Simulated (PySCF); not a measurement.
# TPSSh/cc-pVDZ run of CH6N2OSi (SMILES N[SiH2]NC=O)

What is the vertical ionisation energy of CH6N2OSi at TPSSh/cc-pVDZ? The job is set up through a Python script.

Program for the calculation: PySCF 2.14.0.

## Step 1: Starting point

CH6N2OSi has 11 atoms, charge 0, and is taken as a singlet. SMILES: `N[SiH2]NC=O`. The shape is that of a GFN2-xTB optimisation. This is one conformer, not always the lowest.

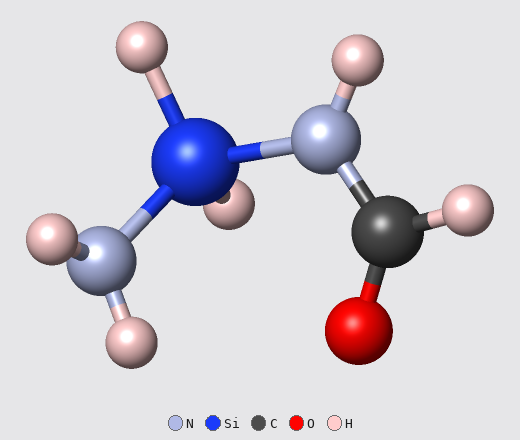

The structure, seen from a chosen angle (nitrogen light blue, silicon blue, carbon dark grey, oxygen red, hydrogen pink).

## Step 2: The energy at TPSSh/cc-pVDZ

Contents of run.py:

```python
# N[SiH2]NC=O
from pyscf import gto, dft

mol = gto.Mole()
mol.atom = '''
N   -1.686750   0.311930   0.662140
Si  -0.059650  -0.036840   1.065550
N    0.968180  -0.557680  -0.286540
C    0.964340   0.156740  -1.420360
O    0.283530   1.140370  -1.585160
H   -2.341180  -0.438170   0.503130
H   -1.835880   1.046740  -0.014090
H   -0.037400  -1.214300   1.928670
H    0.533150   1.181220   1.600960
H    1.578300  -1.356310  -0.242180
H    1.633370  -0.233690  -2.212120
'''
mol.basis = 'cc-pvdz'
mol.max_memory = 1860
mol.verbose = 4
mol.spin = 0
mol.build()

mf = dft.RKS(mol, xc='tpssh')
mf.conv_tol = 1e-10
mf.grids.level = 3
mf.kernel()
if not mf.converged:
    mf = mf.newton().run(mf.mo_coeff, mf.mo_occ)

e_final = mf.e_tot
print(f'total energy: {e_final:.8f} hartree')
```

The run is started by

```
$ OMP_NUM_THREADS=1 python run.py
```

Standard output:

```text
PySCF version 2.14.0

[... 82 lines left out ...]
converged SCF energy = -516.02461005171
total energy: -516.02461005 hartree
```

Run time: 23 s. Hardware: 1 thread of Intel Xeon Platinum 8488C (Sapphire Rapids), shared host; peak memory 0.56 GiB.

## Step 3: The doublet cation

Contents of input.xyz:

```xyz
11
CH6N2OSi
N     -1.686750     0.311930     0.662140
Si    -0.059650    -0.036840     1.065550
N      0.968180    -0.557680    -0.286540
C      0.964340     0.156740    -1.420360
O      0.283530     1.140370    -1.585160
H     -2.341180    -0.438170     0.503130
H     -1.835880     1.046740    -0.014090
H     -0.037400    -1.214300     1.928670
H      0.533150     1.181220     1.600960
H      1.578300    -1.356310    -0.242180
H      1.633370    -0.233690    -2.212120
```

Contents of calc.py:

```python
from pyscf import gto, dft

mol = gto.M(
    atom='input.xyz',
    charge=1,
    max_memory=1860,
    spin=1,
    basis='cc-pvdz',
    verbose=3,
)

mf = dft.UKS(mol, xc='tpssh')
mf.grids.level = 3
mf.conv_tol = 1e-10
mf.kernel()
if not mf.converged:
    mf = mf.newton().run(mf.mo_coeff, mf.mo_occ)

e_tot = mf.e_tot
print('E(%s) = %.9f' % ('TPSSH', e_tot))
```

The run is started by

```
$ OMP_NUM_THREADS=1 python calc.py
```

Standard output:

```text
converged SCF energy = -515.698853054639  <S^2> = 0.75844671  2S+1 = 2.0084289
E(TPSSH) = -515.698853055
```

Run time: 54 s. Hardware: 1 thread of Intel Xeon Platinum 8488C (Sapphire Rapids), shared host; peak memory 0.58 GiB.

## Step 4: Summary of results

Level: TPSSh/cc-pVDZ.

```
                                          quantity          value
                    singlet CH6N2OSi: total energy  -516.02461 Eh
                   singlet CH6N2OSi: dipole moment         2.91 D
                     singlet CH6N2OSi: HOMO energy       -6.16 eV
                     singlet CH6N2OSi: LUMO energy        0.08 eV
                   singlet CH6N2OSi: HOMO–LUMO gap        6.25 eV
                      doublet cation: total energy  -515.69885 Eh
doublet cation: HOMO energy (highest over α and β)      -12.83 eV
 doublet cation: LUMO energy (lowest over α and β)      -11.56 eV
                              doublet cation: ⟨S²⟩          0.758
vertical ionisation energy (to the doublet cation)       8.864 eV
```

Removing an electron at fixed nuclei costs 8.86 eV (855 kJ/mol). −ε(HOMO) before ionisation, 6.16 eV, is 2.70 eV below this ionisation energy.
